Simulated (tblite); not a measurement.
## Run report: C₄H₉Ge, geometry relaxation (part 2 of 4)

Continued. System: C₄H₉Ge, multiplicity 2. Method: GFN2-xTB geometry optimisation, gas phase (tblite 0.8.0). It belongs to a series of runs on one base structure; here: H removed from Ge.

Geometry of the input (Å):
```
C  -0.2726  -0.9787  -0.3212
C  -1.0742  0.1440  0.2395
C  -0.3326  1.4326  0.1900
Ge 1.5211  0.8844  -0.0712
C  1.0957  -1.0036  0.3302
H  -0.7637  -1.9537  -0.0599
H  -0.1928  -0.9056  -1.4275
H  -1.4152  -0.0832  1.2666
H  -1.9729  0.2443  -0.3963
H  -0.6809  2.1166  -0.6168
H  -0.4415  1.9310  1.1835
H  1.7245  0.9440  -1.6076
H  1.7830  -1.6963  -0.1432
H  1.0213  -1.0762  1.4117
```

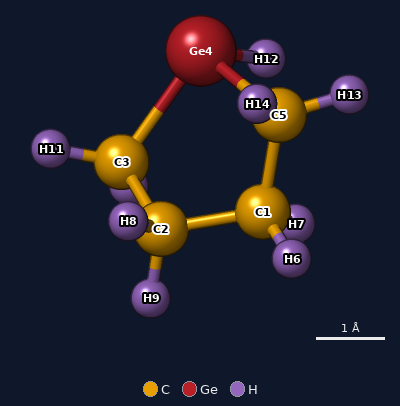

*The geometry at step 27 of the log (ball-and-stick view, seen at a tilt; atoms are numbered from 1 in the order of the input).*

## Trajectory as extended XYZ, continued
```
14
Properties=species:S:1:pos:R:3:forces:R:3 step=17 energy=-408.86989
C    -0.2752   -1.0056   -0.2985    0.0330  -0.0140  -0.0620
C    -1.1155    0.1545    0.2562    0.0140  -0.0800   0.0060
C    -0.3636    1.4829    0.1922   -0.1430  -0.0590   0.0270
Ge    1.5887    0.9362   -0.0131    0.1010   0.0020  -0.0620
C     1.1096   -1.0092    0.3178   -0.0620   0.0160   0.0010
H    -0.7978   -1.9516   -0.1131    0.0530   0.0680  -0.0470
H    -0.1591   -0.8772   -1.3770   -0.1140  -0.0420  -0.0730
H    -1.3616   -0.0863    1.2933   -0.0230   0.0780  -0.0070
H    -2.0487    0.2190   -0.3121    0.0320  -0.0190   0.0980
H    -0.6684    2.0890   -0.6610    0.0560  -0.0710   0.0000
H    -0.5501    2.0647    1.0945    0.0700   0.0370  -0.0570
H     1.7943    0.9333   -1.6042   -0.0020   0.0240   0.1310
H     1.7748   -1.7145   -0.1801   -0.0360   0.0860   0.0790
H     1.0720   -1.2356    1.3830    0.0220  -0.0260  -0.0320
14
Properties=species:S:1:pos:R:3:forces:R:3 step=18 energy=-408.87427
C    -0.2761   -1.0019   -0.2970    0.0090   0.0330  -0.0570
C    -1.1126    0.1557    0.2641    0.0000  -0.0970   0.0210
C    -0.3663    1.4840    0.1842   -0.1600  -0.0890   0.0140
Ge    1.5854    0.9365    0.0032    0.1370  -0.0070  -0.0370
C     1.1075   -1.0122    0.3164   -0.0150   0.0040   0.0250
H    -0.8025   -1.9447   -0.1200    0.0320  -0.0030  -0.0350
H    -0.1591   -0.8626   -1.3726   -0.1160  -0.0490  -0.1220
H    -1.3441   -0.0795    1.3047   -0.0270   0.0570   0.0310
H    -2.0533    0.2120   -0.2906   -0.0010   0.0000   0.0730
H    -0.6674    2.0694   -0.6819    0.0570  -0.0260  -0.0650
H    -0.5698    2.0808    1.0701    0.0800   0.0750   0.0120
H     1.8082    0.9317   -1.5813    0.0020   0.0360   0.1020
H     1.7688   -1.7076   -0.1980    0.0090   0.0680   0.0630
H     1.0805   -1.2621    1.3765   -0.0060  -0.0020  -0.0240
14
Properties=species:S:1:pos:R:3:forces:R:3 step=19 energy=-408.87876
C    -0.2770   -0.9974   -0.2963   -0.0200   0.0600  -0.0450
C    -1.1098    0.1555    0.2739   -0.0260  -0.0690   0.0410
C    -0.3724    1.4844    0.1753   -0.1080  -0.0740  -0.0040
Ge    1.5843    0.9368    0.0218    0.1110  -0.0130   0.0200
C     1.1051   -1.0157    0.3153    0.0390  -0.0020   0.0320
H    -0.8073   -1.9370   -0.1289    0.0130  -0.0780  -0.0240
H    -0.1611   -0.8466   -1.3698   -0.1100  -0.0490  -0.1450
H    -1.3240   -0.0708    1.3189   -0.0250   0.0180   0.0690
H    -2.0590    0.2039   -0.2640   -0.0450   0.0110   0.0420
H    -0.6651    2.0462   -0.7077    0.0580  -0.0060  -0.1050
H    -0.5916    2.1016    1.0418    0.0830   0.0840   0.0500
H     1.8247    0.9306   -1.5531    0.0120   0.0460   0.0490
H     1.7623   -1.6987   -0.2180    0.0610   0.0420   0.0390
H     1.0904   -1.2933    1.3687   -0.0440   0.0300  -0.0200
14
Properties=species:S:1:pos:R:3:forces:R:3 step=20 energy=-408.88258
C    -0.2782   -0.9926   -0.2967   -0.0390   0.0430  -0.0290
C    -1.1080    0.1543    0.2841   -0.0510  -0.0110   0.0530
C    -0.3800    1.4839    0.1668   -0.0230  -0.0220  -0.0170
Ge    1.5853    0.9370    0.0403    0.0360  -0.0140   0.0800
C     1.1034   -1.0189    0.3146    0.0610   0.0000   0.0070
H    -0.8116   -1.9309   -0.1379    0.0120  -0.1160  -0.0170
H    -0.1653   -0.8322   -1.3698   -0.0970  -0.0450  -0.1200
H    -1.3053   -0.0620    1.3338   -0.0170  -0.0250   0.0860
H    -2.0653    0.1962   -0.2378   -0.0810   0.0130   0.0220
H    -0.6617    2.0232   -0.7341    0.0610  -0.0120  -0.0980
H    -0.6106    2.1225    1.0151    0.0810   0.0610   0.0420
H     1.8406    0.9305   -1.5252    0.0280   0.0550  -0.0100
H     1.7573   -1.6892   -0.2362    0.1070   0.0160   0.0180
H     1.0987   -1.3223    1.3607   -0.0790   0.0580  -0.0160
14
Properties=species:S:1:pos:R:3:forces:R:3 step=21 energy=-408.88586
C    -0.2796   -0.9888   -0.2983   -0.0450   0.0000  -0.0130
C    -1.1077    0.1528    0.2923   -0.0600   0.0400   0.0460
C    -0.3860    1.4826    0.1606    0.0570   0.0250  -0.0210
Ge    1.5874    0.9372    0.0548   -0.0440  -0.0120   0.1140
C     1.1028   -1.0202    0.3138    0.0390   0.0080  -0.0390
H    -0.8137   -1.9283   -0.1450    0.0240  -0.1130  -0.0120
H    -0.1722   -0.8233   -1.3728   -0.0760  -0.0350  -0.0590
H    -1.2926   -0.0554    1.3458   -0.0050  -0.0610   0.0810
H    -2.0710    0.1906   -0.2180   -0.0980   0.0130   0.0150
H    -0.6575    2.0049   -0.7542    0.0600  -0.0210  -0.0730
H    -0.6208    2.1376    0.9961    0.0660   0.0340   0.0190
H     1.8520    0.9319   -1.5038    0.0470   0.0600  -0.0550
H     1.7555   -1.6810   -0.2476    0.1370  -0.0100  -0.0040
H     1.1027   -1.3411    1.3541   -0.1020   0.0700   0.0000
14
Properties=species:S:1:pos:R:3:forces:R:3 step=23 energy=-408.89410
C    -0.2849   -0.9841   -0.3047   -0.0400  -0.0920   0.0170
C    -1.1114    0.1506    0.3076   -0.0250   0.0640  -0.0100
C    -0.3927    1.4790    0.1510    0.1330   0.0720   0.0000
Ge    1.5910    0.9373    0.0829   -0.1430   0.0070   0.0620
C     1.1023   -1.0190    0.3087   -0.0560  -0.0150  -0.1090
H    -0.8121   -1.9319   -0.1580    0.0490  -0.0280   0.0120
H    -0.1958   -0.8159   -1.3854   -0.0190   0.0050   0.1240
H    -1.2761   -0.0474    1.3687    0.0320  -0.0950  -0.0110
H    -2.0856    0.1825   -0.1854   -0.0600   0.0210   0.0400
H    -0.6442    1.9723   -0.7878    0.0480  -0.0320   0.0190
H    -0.6240    2.1610    0.9682    0.0030  -0.0180  -0.0570
H     1.8708    0.9404   -1.4712    0.0790   0.0700  -0.0670
H     1.7633   -1.6655   -0.2594    0.1110  -0.0280  -0.0240
H     1.0988   -1.3598    1.3425   -0.1120   0.0690   0.0030
14
Properties=species:S:1:pos:R:3:forces:R:3 step=24 energy=-408.89789
C    -0.2885   -0.9840   -0.3074   -0.0270  -0.0930   0.0250
C    -1.1140    0.1508    0.3128    0.0060   0.0250  -0.0310
C    -0.3917    1.4783    0.1480    0.0790   0.0490   0.0120
Ge    1.5893    0.9372    0.0941   -0.1080   0.0110  -0.0180
C     1.1015   -1.0184    0.3042   -0.0730  -0.0460  -0.0850
H    -0.8092   -1.9364   -0.1619    0.0360   0.0080   0.0270
H    -0.2071   -0.8155   -1.3895    0.0010   0.0220   0.1580
H    -1.2715   -0.0477    1.3768    0.0460  -0.0780  -0.0710
H    -2.0931    0.1810   -0.1741   -0.0080   0.0320   0.0620
H    -0.6372    1.9610   -0.7989    0.0420  -0.0320   0.0630
H    -0.6212    2.1681    0.9598   -0.0250  -0.0280  -0.0850
H     1.8785    0.9466   -1.4629    0.0820   0.0760  -0.0250
H     1.7713   -1.6606   -0.2617    0.0440  -0.0060  -0.0040
H     1.0921   -1.3608    1.3385   -0.0940   0.0600  -0.0290
14
Properties=species:S:1:pos:R:3:forces:R:3 step=25 energy=-408.90083
C    -0.2917   -0.9854   -0.3088   -0.0090  -0.0630   0.0300
C    -1.1155    0.1513    0.3153    0.0320  -0.0200  -0.0350
C    -0.3886    1.4778    0.1464    0.0040  -0.0110   0.0170
Ge    1.5859    0.9372    0.1005   -0.0330   0.0040  -0.0810
C     1.0999   -1.0187    0.2996   -0.0640  -0.0420  -0.0430
H    -0.8063   -1.9405   -0.1633    0.0040   0.0130   0.0390
H    -0.2153   -0.8159   -1.3899    0.0110   0.0290   0.1220
H    -1.2688   -0.0501    1.3802    0.0510  -0.0550  -0.0910
H    -2.0979    0.1812   -0.1670    0.0280   0.0420   0.0690
H    -0.6316    1.9540   -0.8040    0.0320  -0.0130   0.0610
H    -0.6177    2.1707    0.9546   -0.0490  -0.0080  -0.0730
H     1.8843    0.9527   -1.4592    0.0770   0.0800   0.0140
H     1.7783   -1.6576   -0.2620   -0.0160   0.0060   0.0110
H     1.0844   -1.3574    1.3355   -0.0670   0.0380  -0.0400
14
Properties=species:S:1:pos:R:3:forces:R:3 step=26 energy=-408.90330
C    -0.2954   -0.9853   -0.3082   -0.0030  -0.0180   0.0240
C    -1.1154    0.1521    0.3216    0.0290  -0.0470  -0.0170
C    -0.3886    1.4785    0.1409   -0.0830  -0.0220   0.0030
Ge    1.5810    0.9370    0.1139    0.0350  -0.0130  -0.1150
C     1.0972   -1.0224    0.2946   -0.0150  -0.0370   0.0200
H    -0.8068   -1.9415   -0.1673   -0.0310  -0.0040   0.0480
H    -0.2209   -0.8076   -1.3859    0.0080   0.0220   0.0490
H    -1.2556   -0.0506    1.3887    0.0510  -0.0260  -0.1000
H    -2.1053    0.1790   -0.1479    0.0680   0.0470   0.0710
H    -0.6254    1.9388   -0.8203    0.0350  -0.0230   0.0990
H    -0.6276    2.1837    0.9365   -0.0410  -0.0310  -0.0890
H     1.8993    0.9589   -1.4450    0.0680   0.0880   0.0420
H     1.7820   -1.6523   -0.2729   -0.0750   0.0280   0.0430
H     1.0810   -1.3688    1.3292   -0.0450   0.0350  -0.0760
14
Properties=species:S:1:pos:R:3:forces:R:3 step=27 energy=-408.90565
C    -0.2988   -0.9873   -0.3079    0.0050   0.0220   0.0070
C    -1.1147    0.1515    0.3234    0.0400  -0.0620  -0.0050
C    -0.3865    1.4769    0.1385   -0.0970  -0.1100   0.0080
Ge    1.5771    0.9369    0.1178    0.1050  -0.0300  -0.1030
C     1.0939   -1.0240    0.2899    0.0100   0.0420   0.0400
H    -0.8057   -1.9441   -0.1671   -0.0720  -0.0300   0.0520
H    -0.2279   -0.8046   -1.3821    0.0130   0.0110  -0.0550
H    -1.2486   -0.0532    1.3889    0.0440  -0.0150  -0.0250
H    -2.1076    0.1800   -0.1369    0.0480   0.0460   0.0360
H    -0.6196    1.9288   -0.8238    0.0050   0.0240   0.0030
H    -0.6284    2.1858    0.9257   -0.0650   0.0240  -0.0110
H     1.9084    0.9674   -1.4372    0.0620   0.0880   0.0350
H     1.7851   -1.6479   -0.2745   -0.0850  -0.0050   0.0250
H     1.0727   -1.3667    1.3232   -0.0120  -0.0070  -0.0060
14
Properties=species:S:1:pos:R:3:forces:R:3 step=28 energy=-408.90802
C    -0.3025   -0.9855   -0.3064   -0.0070   0.0370  -0.0180
C    -1.1127    0.1509    0.3329    0.0050  -0.0380   0.0200
C    -0.3915    1.4764    0.1300   -0.0890  -0.0550  -0.0110
Ge    1.5743    0.9362    0.1346    0.0910  -0.0330  -0.0650
C     1.0909   -1.0286    0.2860    0.0490   0.0580   0.0590
H    -0.8102   -1.9424   -0.1727   -0.0800  -0.0370   0.0480
H    -0.2327   -0.7898   -1.3772    0.0050  -0.0110  -0.1010
H    -1.2269   -0.0509    1.4007    0.0390  -0.0050   0.0000
H    -2.1149    0.1762   -0.1077    0.0550   0.0370   0.0200
H    -0.6129    1.9058   -0.8474    0.0060  -0.0030   0.0450
H    -0.6484    2.2056    0.8963   -0.0370  -0.0370  -0.0390
H     1.9307    0.9750   -1.4124    0.0610   0.0910   0.0150
H     1.7832   -1.6396   -0.2920   -0.0950  -0.0080   0.0380
H     1.0730   -1.3896    1.3132    0.0000   0.0040  -0.0110
14
Properties=species:S:1:pos:R:3:forces:R:3 step=29 energy=-408.91019
C    -0.3052   -0.9846   -0.3062   -0.0190   0.0190  -0.0390
C    -1.1110    0.1493    0.3387   -0.0110  -0.0060   0.0270
C    -0.3959    1.4740    0.1247   -0.0040  -0.0230  -0.0120
Ge    1.5744    0.9353    0.1427    0.0430  -0.0140   0.0010
C     1.0889   -1.0296    0.2838    0.0360   0.0690   0.0360
H    -0.8142   -1.9421   -0.1748   -0.0620  -0.0160   0.0340
H    -0.2374   -0.7810   -1.3758    0.0030  -0.0340  -0.1020
H    -1.2122   -0.0496    1.4068    0.0340  -0.0120   0.0530
H    -2.1176    0.1748   -0.0881    0.0130   0.0210  -0.0100
H    -0.6078    1.8898   -0.8598   -0.0100  -0.0050   0.0120
H    -0.6604    2.2157    0.8758   -0.0310  -0.0530  -0.0170
H     1.9462    0.9832   -1.3952    0.0650   0.0870  -0.0270
H     1.7798   -1.6337   -0.3008   -0.0650  -0.0370   0.0190
H     1.0715   -1.4019    1.3059    0.0090   0.0060   0.0240
14
Properties=species:S:1:pos:R:3:forces:R:3 step=30 energy=-408.91179
C    -0.3078   -0.9842   -0.3073   -0.0180  -0.0020  -0.0410
C    -1.1101    0.1477    0.3433   -0.0130   0.0090   0.0210
C    -0.3985    1.4711    0.1210    0.0630   0.0010  -0.0080
Ge    1.5753    0.9344    0.1483    0.0040   0.0150   0.0410
C     1.0876   -1.0284    0.2823   -0.0020   0.0450   0.0020
H    -0.8175   -1.9428   -0.1754   -0.0330   0.0190   0.0170
H    -0.2425   -0.7764   -1.3772    0.0010  -0.0520  -0.0700
H    -1.2014   -0.0496    1.4120    0.0310  -0.0170   0.0720
H    -2.1196    0.1748   -0.0739   -0.0210   0.0080  -0.0260
H    -0.6033    1.8777   -0.8681   -0.0240  -0.0070  -0.0180
H    -0.6679    2.2214    0.8610   -0.0300  -0.0530   0.0100
H     1.9590    0.9923   -1.3835    0.0670   0.0790  -0.0500
H     1.7771   -1.6297   -0.3053   -0.0420  -0.0560   0.0050
H     1.0688   -1.4086    1.3008    0.0170   0.0120   0.0460
14
Properties=species:S:1:pos:R:3:forces:R:3 step=32 energy=-408.91543
C    -0.3158   -0.9854   -0.3123   -0.0010  -0.0110  -0.0070
C    -1.1092    0.1439    0.3526    0.0070   0.0150  -0.0090
C    -0.3985    1.4636    0.1140    0.0890   0.0280   0.0010
Ge    1.5772    0.9337    0.1590   -0.0170   0.0650   0.0490
C     1.0831   -1.0239    0.2772   -0.0710  -0.0610  -0.0430
H    -0.8251   -1.9460   -0.1734    0.0210   0.0810  -0.0250
H    -0.2558   -0.7737   -1.3842   -0.0140  -0.0790   0.0210
H    -1.1780   -0.0543    1.4241    0.0160   0.0010   0.0250
H    -2.1251    0.1779   -0.0466   -0.0410  -0.0200  -0.0200
H    -0.5933    1.8537   -0.8827   -0.0410  -0.0180  -0.0640
H    -0.6817    2.2268    0.8332   -0.0190  -0.0220   0.0670
H     1.9920    1.0224   -1.3658    0.0500   0.0550  -0.0250
H     1.7711   -1.6262   -0.3102   -0.0180  -0.0670  -0.0110
H     1.0583   -1.4132    1.2928    0.0380   0.0330   0.0430
14
Properties=species:S:1:pos:R:3:forces:R:3 step=33 energy=-408.91721
C    -0.3193   -0.9866   -0.3149    0.0070   0.0030   0.0180
C    -1.1089    0.1425    0.3551    0.0200   0.0140  -0.0240
C    -0.3956    1.4608    0.1123    0.0350   0.0280  -0.0010
Ge    1.5783    0.9348    0.1614   -0.0010   0.0560   0.0200
C     1.0801   -1.0225    0.2747   -0.0620  -0.0910  -0.0410
H    -0.8284   -1.9464   -0.1709    0.0250   0.0730  -0.0390
H    -0.2608   -0.7773   -1.3879   -0.0230  -0.0760   0.0480
H    -1.1697   -0.0582    1.4281    0.0030   0.0180  -0.0250
H    -2.1271    0.1807   -0.0397   -0.0220  -0.0280   0.0010
H    -0.5908    1.8469   -0.8862   -0.0370  -0.0230  -0.0610
H    -0.6861    2.2245    0.8271   -0.0050   0.0040   0.0800
H     2.0064    1.0386   -1.3639    0.0320   0.0430   0.0140
H     1.7676   -1.6287   -0.3094   -0.0150  -0.0610  -0.0120
H     1.0535   -1.4094    1.2920    0.0410   0.0400   0.0220
14
Properties=species:S:1:pos:R:3:forces:R:3 step=34 energy=-408.91870
C    -0.3209   -0.9878   -0.3165    0.0100   0.0150   0.0310
C    -1.1085    0.1419    0.3544    0.0270   0.0130  -0.0330
C    -0.3921    1.4596    0.1127   -0.0270   0.0190  -0.0050
Ge    1.5799    0.9366    0.1595    0.0150   0.0210  -0.0100
C     1.0775   -1.0226    0.2733   -0.0200  -0.0750  -0.0230
H    -0.8302   -1.9455   -0.1681    0.0100   0.0330  -0.0370
H    -0.2625   -0.7844   -1.3905   -0.0270  -0.0560   0.0500
H    -1.1676   -0.0616    1.4280   -0.0070   0.0310  -0.0580
H    -2.1271    0.1833   -0.0409   -0.0020  -0.0310   0.0190
H    -0.5917    1.8470   -0.8849   -0.0280  -0.0190  -0.0480
H    -0.6866    2.2186    0.8306    0.0100   0.0310   0.0760
H     2.0137    1.0502   -1.3681    0.0160   0.0340   0.0490
H     1.7642   -1.6344   -0.3060   -0.0110  -0.0520  -0.0130
H     1.0513   -1.4015    1.2945    0.0340   0.0380   0.0010
14
Properties=species:S:1:pos:R:3:forces:R:3 step=35 energy=-408.91978
C    -0.3215   -0.9881   -0.3169    0.0080   0.0150   0.0320
C    -1.1080    0.1420    0.3534    0.0170   0.0150  -0.0290
C    -0.3905    1.4600    0.1128   -0.0660   0.0250  -0.0100
Ge    1.5812    0.9382    0.1584    0.0140  -0.0170  -0.0260
C     1.0758   -1.0244    0.2723    0.0280  -0.0320  -0.0040
H    -0.8313   -1.9437   -0.1673   -0.0130  -0.0110  -0.0230
H    -0.2634   -0.7902   -1.3913   -0.0230  -0.0310   0.0330
H    -1.1665   -0.0628    1.4272   -0.0110   0.0370  -0.0710
H    -2.1273    0.1841   -0.0420    0.0180  -0.0290   0.0280
H    -0.5934    1.8472   -0.8854   -0.0160  -0.0150  -0.0080
H    -0.6872    2.2155    0.8349    0.0260   0.0270   0.0400
H     2.0184    1.0576   -1.3704    0.0060   0.0290   0.0650
H     1.7615   -1.6397   -0.3045   -0.0110  -0.0440  -0.0110
H     1.0516   -1.3963    1.2966    0.0230   0.0310  -0.0170
14
Properties=species:S:1:pos:R:3:forces:R:3 step=36 energy=-408.92060
C    -0.3213   -0.9884   -0.3166    0.0040   0.0010   0.0200
C    -1.1073    0.1425    0.3511    0.0060   0.0130  -0.0200
C    -0.3903    1.4609    0.1135   -0.0580   0.0160  -0.0080
Ge    1.5825    0.9391    0.1555    0.0020  -0.0400  -0.0220
C     1.0751   -1.0260    0.2718    0.0580   0.0150   0.0030
H    -0.8319   -1.9424   -0.1667   -0.0300  -0.0410  -0.0030
H    -0.2639   -0.7961   -1.3913   -0.0140  -0.0060   0.0090
H    -1.1679   -0.0630    1.4240   -0.0100   0.0340  -0.0480
H    -2.1262    0.1844   -0.0448    0.0130  -0.0260   0.0210
H    -0.5957    1.8492   -0.8837   -0.0130   0.0020   0.0050
H    -0.6855    2.2120    0.8414    0.0290   0.0300   0.0120
H     2.0197    1.0625   -1.3728    0.0030   0.0250   0.0600
H     1.7594   -1.6451   -0.3023   -0.0060  -0.0410  -0.0120
H     1.0526   -1.3902    1.2987    0.0150   0.0180  -0.0180
14
Properties=species:S:1:pos:R:3:forces:R:3 step=37 energy=-408.92130
C    -0.3223   -0.9881   -0.3163    0.0000  -0.0170   0.0070
C    -1.1063    0.1429    0.3519   -0.0150   0.0120  -0.0040
C    -0.3921    1.4617    0.1114   -0.0330   0.0240  -0.0100
Ge    1.5829    0.9391    0.1584   -0.0200  -0.0430  -0.0100
C     1.0747   -1.0279    0.2699    0.0610   0.0430  -0.0010
H    -0.8338   -1.9417   -0.1682   -0.0340  -0.0490   0.0160
H    -0.2675   -0.7977   -1.3909   -0.0020   0.0100  -0.0110
H    -1.1630   -0.0616    1.4246   -0.0070   0.0300  -0.0240
H    -2.1276    0.1827   -0.0380    0.0130  -0.0220   0.0070
H    -0.5956    1.8431   -0.8897   -0.0100   0.0130   0.0380
H    -0.6882    2.2151    0.8385    0.0350   0.0050  -0.0310
H     2.0276    1.0702   -1.3657    0.0030   0.0220   0.0470
H     1.7572   -1.6478   -0.3053   -0.0040  -0.0360  -0.0100
H     1.0533   -1.3905    1.2973    0.0130   0.0080  -0.0160
```

The GFN2-xTB geometry optimisation behind this (14 atoms in its input) took 0.28 s (wall time) on one thread of Arm Neoverse V1, with a peak memory of 0.18 GiB. The host was shared, so the time is rough.
